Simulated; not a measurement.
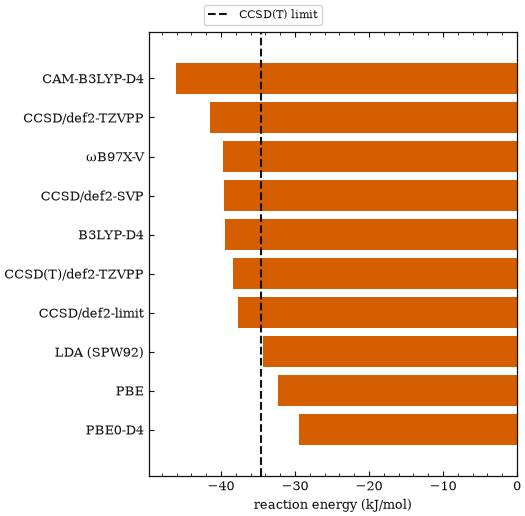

Electronic reaction energy of CH₄ClNSi (Cl[SiH]1CN1) + HF (F) → CH₄FNSi (F[SiH]1CN1) + HCl (Cl) (SMILES in brackets) at several levels (functionals in def2-TZVPP unless a basis is named), isolated molecules at PBE0-D4 triple-zeta geometries, minima by their frequencies, no zero-point or thermal terms. The line is frozen-core CCSD(T) at the basis limit (MP2 extrapolated from triple and quadruple zeta, plus CCSD(T) less MP2 in a smaller set). No dispersion term is added to PBE. The distance of CCSD/def2-TZVPP, CCSD/def2-SVP and CCSD(T)/def2-TZVPP to the limit includes basis error.

**What do zero-point energy and temperature add?**

Zero-point change −4.2 kJ/mol; at 298.15 K and 1 bar the CCSD(T) limit plus thermal terms gives an enthalpy of reaction of −39.3 and a free energy of −39.9 kJ/mol (harmonic PBE0-D4 modes, ideal gas).

**What range do the values span, the line included?**

From −46.1 kJ/mol (CAM-B3LYP-D4) to −29.5 kJ/mol (PBE0-D4).
